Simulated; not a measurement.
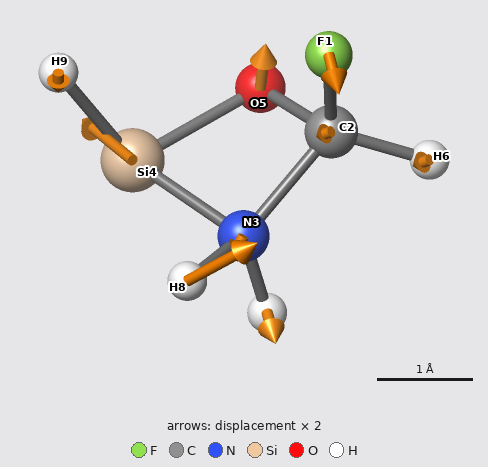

This is a relaxation of CH4FNOSi. The starting structure is drawn; orange arrows show the displacements, magnified 2 times. The two geometries are superimposed by the best rigid fit.

Style: ball-and-stick. Shown face on.

The run was meant to prepare an end point of a later path (hydrogen shift) calculation, from a guessed geometry; whether the relaxed structure still is that end point isn't judged here.

These are results of RKS B3LYP-D4/def2-SVP, not measurements. (no spin polarisation; force threshold 0.02 eV/Å; at most 50 steps)

**What happened in the run?**

The atom that moves furthest after the best rigid fit is the Si atom (0.56 Å). By element the largest moves are Si 0.56 Å, H 0.49 Å, O 0.30 Å, F 0.25 Å, N 0.13 Å, C 0.11 Å. Among the contacts that change: N–Si 1.598 → 2.121 Å, O–Si 1.665 → 1.815 Å, C–O 1.466 → 1.331 Å, C–F 1.307 → 1.380 Å. Bond angles that change, for instance: C–N–H 142.6° → 111.6°, N–Si–H 111.7° → 87.4°, Si–N–H 97.5° → 120.9°. After 8 accepted moves (9 points after the start) the energy has fallen by 89.5 kcal/mol. Largest force component: 12 eV/Å at the start, 0.013 eV/Å at the end. The line search rejected the trial step at point 4 of the run, counted from 0. The run took 38 s on 2 threads of Intel(R) Xeon(R) Platinum 8488C (Sapphire Rapids), with other jobs on the host, peak memory 0.21 GiB.
